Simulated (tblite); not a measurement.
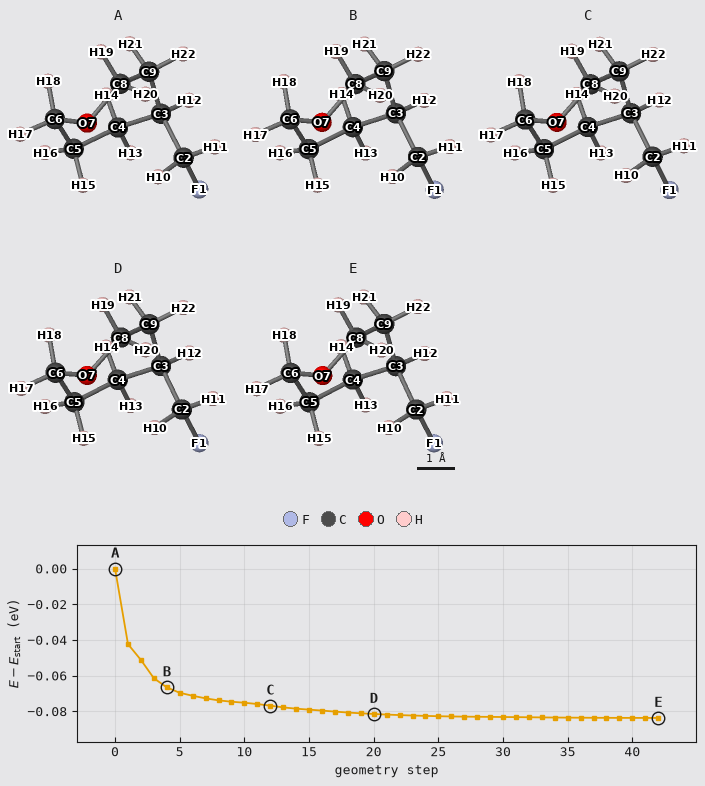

Frames of a relaxation of C$_{7}$H$_{13}$FO, marked on the history of the run. The picture is a ball-and-stick view, seen from a free direction.

Theory: GFN2-xTB geometry optimisation, gas phase (tblite). 

**Describe the path.**

The largest move after the best rigid fit is that of H10, 0.13 Å. Largest moves by element: H 0.13 Å, F 0.08 Å, C 0.07 Å, O 0.02 Å. Some distances before and after: C2–C3 1.545 → 1.526 Å, F1–C2 1.361 → 1.377 Å, C3–C4 1.524 → 1.537 Å, C4–H14 1.105 → 1.094 Å. Bond angles that change, for instance: H13–C4–H14 104.3° → 107.6°, H21–C9–H22 104.4° → 107.1°, F1–C2–C3 107.9° → 110.0°. The energy falls by 0.084 eV in 42 geometry steps. From step 0 to 4: H20 moves most (0.03 Å), energy −0.067 eV. From step 4 to 12: H10 moves most (0.05 Å), energy −0.010 eV. From step 12 to 20: H10 moves most (0.05 Å), energy −0.005 eV. From step 20 to 42: H22 moves most (0.04 Å), energy −0.002 eV.

| step | E − E(0), eV |
| --- | --- |
| 0 | 0.0000 |
| 1 | -0.0423 |
| 2 | -0.0512 |
| 3 | -0.0614 |
| 4 | -0.0666 |
| 5 | -0.0696 |
| 6 | -0.0713 |
| 7 | -0.0727 |
| 8 | -0.0738 |
| 9 | -0.0746 |
| 10 | -0.0752 |
| 12 | -0.0768 |
| 13 | -0.0778 |
| 15 | -0.0790 |
| 17 | -0.0801 |
| 18 | -0.0807 |
| 20 | -0.0815 |
| 22 | -0.0821 |
| 23 | -0.0823 |
| 25 | -0.0827 |
| 27 | -0.0830 |
| 29 | -0.0831 |
| 30 | -0.0832 |
| 32 | -0.0833 |
| 34 | -0.0835 |
| 35 | -0.0835 |
| 37 | -0.0836 |
| 39 | -0.0836 |
| 40 | -0.0837 |
| 42 | -0.0837 |

Run time: the GFN2-xTB geometry optimisation behind this (22 atoms in its input) needed 0.3 s of wall time on one thread of Arm Neoverse V1, with a peak memory of 0.18 GiB. The host was shared with other jobs, which can slow a run.
